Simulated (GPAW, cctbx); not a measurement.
# What bonds do to a routine refinement of KBr

KBr in the cubic space group Pm3̄m, a = 4.042 Å. X-ray intensities were simulated from a PBE density from GPAW (a 450 eV cutoff and 5 × 5 × 5 k-points), with known thermal motion and noise (60,000 counts for the strongest reflection, and 0.5 % on top), and then refined in cctbx with spherical atoms, as is usual. The goodness of fit tells how far the misfit exceeds the noise, for three ranges of the data; d is the spacing of the reflecting planes.

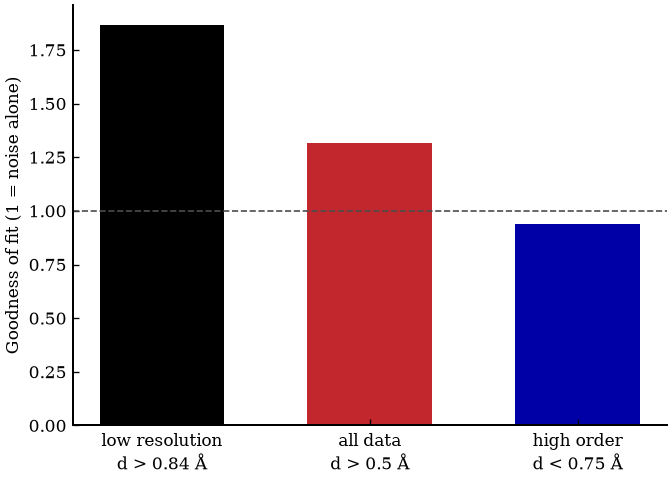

With the low-resolution data alone the goodness of fit is 1.9, with the high-order data 0.9. The shared and shifted outer electrons show at low angles; at high angles the cores do nearly all of the scattering, and they stay spherical. In all three fits the displacement parameters stay within 5 % or three standard uncertainties of the true ones.

| data | unique reflections | goodness of fit | R1 (%) |
| --- | --- | --- | --- |
| low resolution | 23 | 1.87 | 0.20 |
| all data | 82 | 1.32 | 0.21 |
| high order | 50 | 0.94 | 0.18 |

KBr normally takes another structure (Fm3̄m).

Wall times of the underlying runs (KBr), on shared hosts:

| program | run | level | atoms | k-mesh | cutoff | hardware | runs | wall time |
| --- | --- | --- | --- | --- | --- | --- | --- | --- |
| GPAW | SCF and density | PBE | 2 | 5×5×5 | 450 eV | 4 MPI ranks of AMD EPYC 9B14 (Zen 4) | 1 | 4.7 s |
| cctbx | simulated reflections | – | – | – | – | 1 thread of AMD EPYC 9B14 (Zen 4) | 1 | 0.24 s |
| cctbx | refinement | – | – | – | – | 1 thread of AMD EPYC 9B14 (Zen 4) | 3 | 0.29 to 0.34 s each |

Each time is that of one step. Some steps read the files of earlier runs, which need not all be listed here.
